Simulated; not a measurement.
## BiN (hypothetical, F-43m): thermal expansion from first principles

Wanted: α(T), C_P(T) and B(T) of BiN (hypothetical) in the quasi-harmonic approximation. The crystal structure is hypothetical: it was made by swapping elements on a known structure type.

Calculated with an electronic-structure code; DFT PBE, scalar-relativistic, plane waves, PAW.

**1. Set-up**

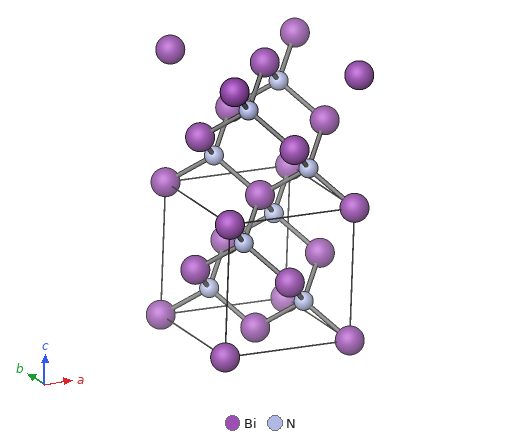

Start, viewed slightly off an axis; bismuth purple, nitrogen light blue. 1×1×2 cells are drawn. This picture shows the conventional cell, with its axes. Bonds to atoms that aren't drawn are left out. Some periodic images of atoms are drawn too.

Structure file:

```cif
data_structure
_symmetry_space_group_name_H-M 'P 1'
_symmetry_Int_Tables_number 1
_cell_length_a 4.0060
_cell_length_b 4.0060
_cell_length_c 4.0060
_cell_angle_alpha 60.000
_cell_angle_beta 60.000
_cell_angle_gamma 60.000
_cell_volume 45.46
loop_
_atom_site_label
_atom_site_type_symbol
_atom_site_fract_x
_atom_site_fract_y
_atom_site_fract_z
_atom_site_occupancy
Bi1 Bi 0.00000 0.00000 0.00000 1
N2 N 0.25000 0.25000 0.25000 1
```

**2. Probe on a coarse mesh**

A cheap single point shows whether the cell is a metal or an insulator and how far it is from rest; that sets the k-mesh and the occupations of what follows.

input.yaml

```yaml
crystal:
  lattice:
    - [0.0, 2.8327, 2.8327]
    - [2.8327, 0.0, 2.8327]
    - [2.8327, 2.8327, 0.0]
  atoms:
    - { symbol: Bi, position: [0.0, 0.0, 0.0] }
    - { symbol: "N", position: [0.25, 0.25, 0.25] }
kpoints:
  mp_grid: { grid: [6, 6, 6] }
hamiltonian:
  xc: pbe
scf:
  occupations: { method: gaussian, width: 0.1 }
output:
  forces: true
  stress: true
  eigenvalues: true
```

The run is started by

```console
$ dft run input.yaml --threads 4 --pin off --max-ram 8192MiB --backend cpu --events-out ev --progress --plain --runs-dir out
```

Numbers of over 12 decimals in the logs are rounded to 6 here.

Log:

```text
Engine: dft, aarch64-unknown-linux-gnu
Pseudopotentials: kind: paw
Pseudopotential: Bi, paw, valence charge 15, recommended cutoff 420 eV (normal), Bi.paw
Pseudopotential: N, paw, valence charge 5, recommended cutoff 420 eV (normal), N.paw
Functional definition: PBE
  parameter kappa = 0.804
  parameter beta = 0.066725
  exchange = pbe_x(kappa = kappa, mu = beta*pi^2/3)
  correlation = pbe_c(beta = beta)
Crystal: 2 atoms, lattice volume = 45.460 Å³
Basis set: ecut = 420 eV, 893 PW (Γ), exchange–correlation on 54×54×54 points (8 copies of the dense FFT grid, shifted against one another)
Bands: 14, of which v1, the nominal top of the filled ones, is band 10 counted from 1 (9 counted from 0)
Symmetry: 24 space group operations
Space group: F-43m (ITA 216), of the structure as read, at distance tolerance 3.6e-5 Å
k-points: 16 of 216 (time reversal used)
Non-local potential: Bi, projectors of the file, l = 0: 2, l = 1: 2, l = 2: 2, l = 3: 2
Non-local potential: N, projectors of the file, l = 0: 2, l = 1: 2, l = 2: 1
PAW form: soft (Blöchl's): semilocal exchange-correlation on the pseudo side does not see the compensation charge
PAW one-centre angular grid: Bi, 590 points (default); XC on 64 Gauss nodes
PAW one-centre angular grid: N, 110 points (default); XC on 64 Gauss nodes
Initial density: superposition of atomic densities (neutral atoms: chi_scale 0, normalization atom), corrected by the library's trained network
Initial wavefunctions: pseudopotential atomic-orbital guess
Functional: x = pbe(κ = 0.804, μ = 0.219515), c = pbe(β = 0.066725)
SCF iter   1: F=—  HF=-12778.808030 eV  |F-HF|=—  |Δ(HF+E_count)|=         —  Δρ=4.61e-3  dr2=1.39e-2  ethr=1.77e-3  ⟨swp⟩=5.7  Hψ=1206  notcnv=0
preconditioner: auto → none  [insulator: Δε(μ)=0.287 eV  Ē_g=18.760 eV  σ=0.100 eV  W_gap=0.75  n_scr=14 (ndim 8)  ℏωp=24.6 eV  f_vac=0.023  D(μ)=0.50/eV (n_scr^D=0)  ε∞_Penn≈2.7]
SCF iter   2: F=—  HF=-12778.811708 eV  |F-HF|=—  |Δ(HF+E_count)|=   3.68e-3  Δρ=7.98e-3  dr2=3.95e-2  ethr=6.96e-5  ⟨swp⟩=2.0  Hψ=464  notcnv=0
SCF iter   3: F=—  HF=-12778.805011 eV  |F-HF|=—  |Δ(HF+E_count)|=   6.70e-3  Δρ=6.58e-4  dr2=1.41e-4  ethr=6.96e-5  ⟨swp⟩=2.0  Hψ=297  notcnv=0
SCF iter   4: F=—  HF=-12778.805173 eV  |F-HF|=—  |Δ(HF+E_count)|=   1.61e-4  Δρ=4.13e-4  dr2=1.03e-4  ethr=7.03e-7  ⟨swp⟩=2.0  Hψ=386  notcnv=0
SCF iter   5: F=—  HF=-12778.805143 eV  |F-HF|=—  |Δ(HF+E_count)|=   2.92e-5  Δρ=1.76e-4  dr2=1.97e-5  ethr=5.15e-7  ⟨swp⟩=2.0  Hψ=366  notcnv=0
SCF iter   6: F=—  HF=-12778.805119 eV  |F-HF|=—  |Δ(HF+E_count)|=   2.48e-5  Δρ=1.05e-5  dr2=6.33e-8  ethr=5.00e-10  ⟨swp⟩=4.6  Hψ=1209  notcnv=0
SCF iter   7: F=-12778.805119 eV  HF=-12778.805119 eV  |F-HF|=2.63e-9  |Δ(HF+E_count)|=   5.78e-9  Δρ=2.09e-6  dr2=2.90e-9  ethr=3.16e-10  ⟨swp⟩=3.3  Hψ=918  notcnv=0
SCF 1 converged in 7 iterations: F = -12778.805119 eV  dr2 = 2.90e-9
  greatest PAW one-centre occupation: 0.989 electrons in one spin orbital (limit 2), on the Bi atom at site 0 (counted from 0), in its partial waves of l = 2
SCF converged after 7 iterations
Free energy (F): -12778.805119 eV
Harris-Foulkes:  -12778.805119 eV  (|F-HF|=2.63e-9)
Internal energy: -12778.802580 eV  (E = F + TS)
E sigma→0 (E₀):  -12778.803849 eV
Entropy (-TS):   -0.002538 eV (-1.269 meV/atom)
Fermi energy:    8.726753 eV
--- Per-component energies (eV) ---
  E_band       = -119.129667
  E_kinetic    = 424.700128
  E_local      = -1776.820365  (includes V_loc(G=0)·N_el)
  E_nonlocal   = 608.425348
  E_hartree    = 573.556001
  E_xc         = -210.072998
  E_vxc        = -218.595938  (∫ρ·V_xc dr)
  E_paw        = -10789.062630  (= ΣΔE_a)
  E_vpaw       = -303.950834  (= ΣTr[D̂ρ^β])
  E_aug_tail   = -0.000391  (compensation charges beyond the density's cutoff)
  E_ewald      = -1609.527673
  E_smearing   = -0.002538  (= −TS)
  E_closure    = -0.000000  (closes the sum)
  Σ components = -12778.805119   (vs F -12778.805119, Δ=0.00e0)
--- Forces (eV/Å), atoms counted from 1 ---
  atom   1  Bi    -0.00000000    -0.00000000     0.00000000
  atom   2  N      0.00000000    -0.00000000    -0.00000000
  max |Σ_I F_I| component: 5.92e-16 eV/Å
--- Stress (GPa, compression-positive) ---
       -4.488949       0.000000       0.000000
        0.000000      -4.488949       0.000000
        0.000000       0.000000      -4.488949
  P = ⅓ Tr σ = -4.4889 GPa (-44.889 kbar)
--- Band table (eV; the first three rows and the last of 16) ---
  k-point 0: bands = [... 6 lower, 1.2286, 6.8179, 6.8179, 6.8179, 11.4652, 11.4652, 11.4652, 14.6372]
  k-point 1: bands = [... 6 lower, 0.6816, 6.5937, 6.5937, 6.6461, 10.7909, 11.7356, 11.7356, 16.1852]
  k-point 2: bands = [... 6 lower, -0.5442, 6.0825, 6.2159, 6.2159, 11.0572, 12.0887, 12.0887, 16.2405]
  k-point 15: bands = [... 6 lower, -1.9136, 4.4759, 4.6244, 8.7741, 9.4166, 12.0783, 13.7483, 15.1059]
```

It took 0.39 s on 4 threads of Arm Neoverse V2, shared host; peak memory 0.29 GiB; 1.1 s of CPU time.

Reading the cycles: dr2 is the Hartree energy of the density residual (eV), the measure of convergence; HF is the Harris–Foulkes estimate of the energy, which meets the free energy F at convergence.

Numbers from this step:

* pressure: -4.489 GPa
* volume per atom: 22.73 Å³
* gap on the k-mesh: 0 eV

The start is under -4.5 GPa at this level and looks like a metal on this mesh.

**3. Relaxation**

The vibrations must be taken about the equilibrium of this functional, not about the starting cell, so the structure is relaxed.

input.yaml, the sections that differ from step 2:

```yaml
kpoints:
  mp_grid: { grid: [14, 14, 14] }
relax:
  adjacent_minimum: "off"
  f_tol: 0.005
  max_steps: 80
  cell: { stress_tol: 0.05 }
# crystal, hamiltonian, scf, output: as in step 2
```

Log:

```text
[...]
Crystal: 2 atoms, lattice volume = 45.460 Å³
Basis set: ecut = 420 eV, 893 PW (Γ), exchange–correlation on 54×54×54 points (8 copies of the dense FFT grid, shifted against one another)
Bands: 14, of which v1, the nominal top of the filled ones, is band 10 counted from 1 (9 counted from 0)
Symmetry: 24 space group operations
[...]
k-points: 104 of 2744 (time reversal used)
[...]
SCF iter   1: F=—  HF=-12778.799429 eV  |F-HF|=—  |Δ(HF+E_count)|=         —  Δρ=4.14e-3  dr2=1.11e-2  ethr=1.77e-3  ⟨swp⟩=5.7  Hψ=7810  notcnv=0
[...]
SCF iter   9: F=-12778.797008 eV  HF=-12778.797008 eV  |F-HF|=2.01e-9  |Δ(HF+E_count)|=   3.32e-8  Δρ=1.93e-6  dr2=2.33e-9  ethr=5.00e-10  ⟨swp⟩=4.7  Hψ=4766  notcnv=0
SCF 1 converged in 9 iterations: F = -12778.797008 eV  dr2 = 2.33e-9
[...]
relax step   1: F+E_penalty+E_count = -12778.79700792 eV  Δ(F+E_penalty+E_count) = +0.000e0 eV  max|allowed force component| = 1.332e-15 eV/Å  Δτ_max = 0.0000 Å  P = -4.463 GPa  Ω = 45.460 Å³  (9 SCF iters, dr2 threshold 1.00e-7 eV, accepted)
Crystal: 2 atoms, lattice volume = 40.625 Å³
Basis set: ecut = 420 eV, 821 PW (Γ), exchange–correlation on 54×54×54 points (8 copies of the dense FFT grid, shifted against one another)
[...]
iter 1 solved again at ethr=5.49e-4 eV; its pass at ethr=3.10e-3 eV (dr2=1.10e-1 eV) is discarded
[...]
SCF iter   7: F=-12778.808898 eV  HF=-12778.808898 eV  |F-HF|=1.04e-8  |Δ(HF+E_count)|=   1.20e-7  Δρ=6.26e-6  dr2=1.61e-8  ethr=1.00e-9  ⟨swp⟩=6.5  Hψ=7408  notcnv=0
SCF 2 converged in 7 iterations: F = -12778.808898 eV  dr2 = 1.61e-8
relax step   2: F+E_penalty+E_count = -12778.80889776 eV  Δ(F+E_penalty+E_count) = -1.189e-2 eV  max|allowed force component| = 1.258e-15 eV/Å  Δτ_max = 0.0000 Å  P = +5.003 GPa  Ω = 40.625 Å³  energy of the carried Pulay correction = +6.624e-3 eV  (7 SCF iters, dr2 threshold 2.00e-7 eV, accepted)
Crystal: 2 atoms, lattice volume = 43.044 Å³
Basis set: ecut = 420 eV, 869 PW (Γ), exchange–correlation on 54×54×54 points (8 copies of the dense FFT grid, shifted against one another)
[...]
SCF iter   6: F=-12778.838320 eV  HF=-12778.838319 eV  |F-HF|=3.49e-7  |Δ(HF+E_count)|=   5.93e-6  Δρ=1.60e-5  dr2=1.44e-7  ethr=1.00e-9  ⟨swp⟩=5.1  Hψ=8223  notcnv=0
SCF 3 converged in 6 iterations: F = -12778.838320 eV  dr2 = 1.44e-7
relax step   3: F+E_penalty+E_count = -12778.83831979 eV  Δ(F+E_penalty+E_count) = -2.942e-2 eV  max|allowed force component| = 1.480e-15 eV/Å  Δτ_max = 0.0000 Å  P = -0.399 GPa  Ω = 43.044 Å³  energy of the carried Pulay correction = +3.219e-3 eV  (6 SCF iters, dr2 threshold 2.00e-7 eV, accepted)
[...]
relax step   4: F+E_penalty+E_count = -12778.83883268 eV  Δ(F+E_penalty+E_count) = -5.129e-4 eV  max|allowed force component| = 9.622e-16 eV/Å  Δτ_max = 0.0000 Å  P = -0.031 GPa  Ω = 42.856 Å³  energy of the carried Pulay correction = +3.477e-3 eV  (5 SCF iters, dr2 threshold 2.00e-7 eV, accepted)
[...]
relax step   5: F+E_penalty+E_count = -12778.83610244 eV  Δ(F+E_penalty+E_count) = +2.730e-3 eV  max|allowed force component| = 1.258e-15 eV/Å  Δτ_max = 0.0000 Å  P = -0.118 GPa  Ω = 42.856 Å³  stress off target by 1.18e-1 GPa  SCF on the basis re-selected at this cell (its energy is not comparable with the rows above)  (7 SCF iters)
[...]
relax step   6: F+E_penalty+E_count = -12778.83620594 eV  Δ(F+E_penalty+E_count) = -1.035e-4 eV  max|allowed force component| = 1.258e-15 eV/Å  Δτ_max = 0.0000 Å  P = -0.003 GPa  Ω = 42.797 Å³  energy of the carried Pulay correction = +8.131e-5 eV  (4 SCF iters, dr2 threshold 3.51e-8 eV, accepted)
[...]
SCF iter   1: F=—  HF=-12778.836098 eV  |F-HF|=—  |Δ(HF+E_count)|=         —  Δρ=7.90e-6  dr2=2.16e-8  ethr=8.67e-7  ⟨swp⟩=3.2  Hψ=11221  notcnv=0
eigensolver tolerance schedule: the retry pair's looser diagonalisation over-reported the residual by 8026.29 of it (diagonalisation noise at an unbounded share of the residual, at the tolerance the schedule requests for it); recorded, not acted on — ethr = c·dr2/N_el stays at c = 1.0e-1
[...]
SCF iter   2: F=—  HF=-12778.836104 eV  |F-HF|=—  |Δ(HF+E_count)|=   6.55e-6  Δρ=5.68e-6  dr2=1.87e-8  ethr=1.08e-10  ⟨swp⟩=3.0  Hψ=3364  notcnv=0
[...]
SCF iter   6: F=-12778.836104 eV  HF=-12778.836104 eV  |F-HF|=5.46e-12  |Δ(HF+E_count)|=  4.18e-11  Δρ=1.40e-7  dr2=6.60e-12  ethr=1.00e-12  ⟨swp⟩=5.3  Hψ=7919  notcnv=0
SCF 7 converged in 6 iterations: F = -12778.836104 eV  dr2 = 6.60e-12
relax step   7: F+E_penalty+E_count = -12778.83610427 eV  Δ(F+E_penalty+E_count) = +1.017e-4 eV  max|allowed force component| = 1.406e-15 eV/Å  Δτ_max = 0.0000 Å  P = -0.005 GPa  Ω = 42.797 Å³  stress off target by 4.65e-3 GPa  SCF on the basis re-selected at this cell (its energy is not comparable with the rows above)  (6 SCF iters)
[...]
SCF converged after 6 iterations
Free energy (F): -12778.836104 eV
[...]
Internal energy: -12778.832948 eV  (E = F + TS)
E sigma→0 (E₀):  -12778.834526 eV
Entropy (-TS):   -0.003156 eV (-1.578 meV/atom)
Fermi energy:    9.567305 eV
[...]
--- Stress (GPa, compression-positive) ---
       -0.004649      -0.000000      -0.000000
       -0.000000      -0.004649       0.000000
       -0.000000       0.000000      -0.004649
  P = ⅓ Tr σ = -0.0046 GPa (-0.046 kbar)
--- Band table (eV; the first three rows and the last of 104) ---
  k-point 0: bands = [... 6 lower, 2.3339, 7.5283, 7.5283, 7.5283, 12.5056, 12.5056, 12.5056, 15.7675]
  k-point 1: bands = [... 6 lower, 2.2112, 7.4787, 7.4787, 7.5142, 12.2370, 12.5678, 12.5678, 16.2507]
  k-point 2: bands = [... 6 lower, 1.8624, 7.3469, 7.3469, 7.4405, 11.8404, 12.7269, 12.7269, 17.1370]
  k-point 103: bands = [... 6 lower, -1.1658, 4.9160, 5.1028, 9.8257, 11.0529, 12.3180, 14.8632, 16.3100]
--- Relaxed structure (5 steps of the walk, 5 accepted, 2 SCFs on fresh bases) ---
  F+E_penalty+E_count = -12778.83610427 eV   max|allowed force component| = 1.406e-15 eV/Å   (the final SCF, on the basis selected at the relaxed cell)
  cell:  # Å, volume = 42.7974 Å³
    - [0, 2.776274, 2.776274]
    - [2.776274, 0, 2.776274]
    - [2.776274, 2.776274, 0]
  atoms:
    - { symbol: Bi, position: [0, 0, 0] }
    - { symbol: N, position: [0.25, 0.25, 0.25] }
```

Elapsed: 11 s, on 4 threads; peak memory 0.41 GiB.

Relaxation path:

```
step  energy less that of the first step (eV)  largest force component (eV/Å)  pressure (GPa)  volume (Å³)
   1                                   0.0000                          0.0000           -4.46        45.46
   2                                  -0.0119                          0.0000            5.00        40.62
   3                                  -0.0413                          0.0000           -0.40        43.04
   4                                  -0.0418                          0.0000           -0.03        42.86
  5*                                  -0.0391                          0.0000           -0.12        42.86
   6                                  -0.0392                          0.0000            0.00        42.80
  7*                                  -0.0391                          0.0000            0.00        42.80
```

Relaxation steps marked * repeat the geometry before them on a plane-wave basis chosen anew for their cell, so energy and pressure can jump there.

Forces are held to the 24 operations that the run works with; a distortion that breaks them can't arise in this run.

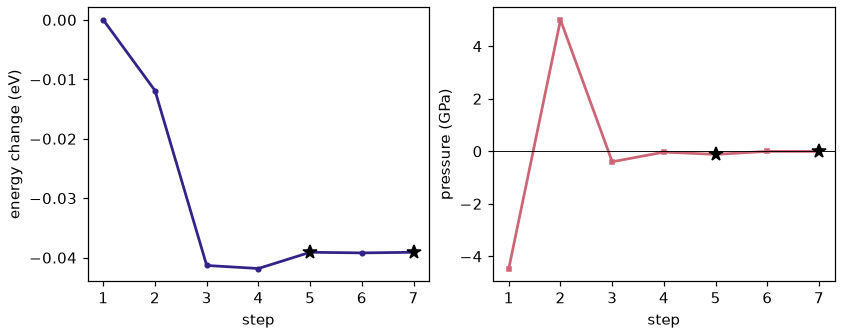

Energy and pressure along the relaxation. Stars mark steps on a basis chosen anew.

| conventional cell, symmetrised | before | after | change |
| --- | --- | --- | --- |
| a (Å) | 5.665 | 5.553 | -2.0 % |
| b (Å) | 5.665 | 5.553 | -2.0 % |
| c (Å) | 5.665 | 5.553 | -2.0 % |
| volume (Å³/atom) | 22.73 | 21.40 | -5.9 % |

Final coordinates:

```xyz
2
Lattice="0.0000 2.7763 2.7763 2.7763 0.0000 2.7763 2.7763 2.7763 0.0000" Properties=species:S:1:pos:R:3 pbc="T T T"
Bi    0.0000    0.0000    0.0000
N     1.3881    1.3881    1.3881
```

Numbers from this step:

```
pressure        : -0.004649 GPa
volume per atom : 21.40 Å³
```

The relaxation ends with a pressure of 0.00 GPa.

**4. Relaxing to small residual forces and stress**

The relaxation is repeated with tighter thresholds on force and stress, since phonons are sensitive to what is left; a change of mesh or smearing in the input moves the cell too.

input.yaml

```yaml
crystal:
  lattice:
    - [0.0, 2.7762739341, 2.7762739341]
    - [2.7762739341, 0.0, 2.7762739341]
    - [2.7762739341, 2.7762739341, 0.0]
  atoms:
    - { symbol: Bi, position: [0.0, 0.0, 0.0] }
    - { symbol: "N", position: [0.25, 0.25, 0.25] }
kpoints:
  mp_grid: { grid: [16, 16, 16] }
hamiltonian:
  xc: pbe
scf:
  occupations: { method: methfessel_paxton, width: 0.15 }
output:
  forces: true
  stress: true
  eigenvalues: true
relax:
  adjacent_minimum: "off"
  f_tol: 0.001
  max_steps: 60
  cell: { stress_tol: 0.01 }
```

Log:

```text
[...]
Crystal: 2 atoms, lattice volume = 42.797 Å³
Basis set: ecut = 420 eV, 869 PW (Γ), exchange–correlation on 54×54×54 points (8 copies of the dense FFT grid, shifted against one another)
Bands: 14, of which v1, the nominal top of the filled ones, is band 10 counted from 1 (9 counted from 0)
Symmetry: 24 space group operations
[...]
k-points: 145 of 4096 (time reversal used)
[...]
k-point 144: bands = [... 6 lower, -1.1635, 4.8916, 5.0842, 9.8561, 11.5534, 11.8043, 14.8610, 16.3744]
--- Relaxed structure (1 steps of the walk, 1 accepted, 1 SCFs on fresh bases) ---
[...]
cell:  # Å, volume = 42.7974 Å³
    - [0.0, 2.7762739341, 2.7762739341]
    - [2.7762739341, 0.0, 2.7762739341]
    - [2.7762739341, 2.7762739341, 0.0]
  atoms:
    - { symbol: Bi, position: [0.0, 0.0, 0.0] }
    - { symbol: N, position: [0.25, 0.25, 0.25] }
[key lines of the parts left out:]
SCF converged after 8 iterations
Free energy (F): -12778.832756 eV
Fermi energy:    9.552592 eV
P = ⅓ Tr σ = 0.0079 GPa (0.079 kbar)
```

Run time: 4.7 s. Hardware: 4 threads; peak memory 0.43 GiB.

Little changed from the start: no atom moved by 0.005 Å and no cell edge by 0.1 %.

Numbers from this step:

```yaml
pressure: 0.007929 GPa
```

The residual pressure is 0.0079 GPa, small enough for phonons.

**5. A faulty attempt**

This input was changed on purpose, to see how the program answers.

input.yaml, the sections that differ from step 4:

```yaml
scf:
  occupations: { method: methfessel_paxton, width: 0.15 }
  max_iter: 60
output:
  eigenvalues: true
phonons:
  method: dfpt
  qmesh: [4, 4, 4]
  amplitude: 0.01
  thermal_expansion: {}
# crystal, kpoints, hamiltonian: as in step 4
# relax: removed
```

Log:

```text
Error: invalid value for `phonons.amplitude`: set with method: dfpt — a finite-displacement knob (the displacement step); dfpt computes the analytic response in the run's own cell, with no displaced geometries; remove amplitude or use method: fd, without the keys that are dfpt's alone (method's entry in the input reference names them)
```

It took 0.02 s on 4 threads; peak memory 0.031 GiB.

The input was rejected at the start.

The program's message: “Error: invalid value for `phonons.amplitude`: set with method: dfpt — a finite-displacement knob (the displacement step); dfpt computes the analytic response in the run's own cell, with no displaced g …”

The fault put into the input: a displacement amplitude under linear response.

(Continued in part 2 of 3.)

[Logs are printed without paths, hosts, clocks, repeated set-up lines and the standing remarks that a program may print on its own settings, such as how far it seeks lower states.]

[Hosts, paths, dates, database ids (printed as entryN), source tags and the programs' standing remarks are cut or masked in the printed files.]

[A step with changed settings may run another functional than the one named; its input shows which.]
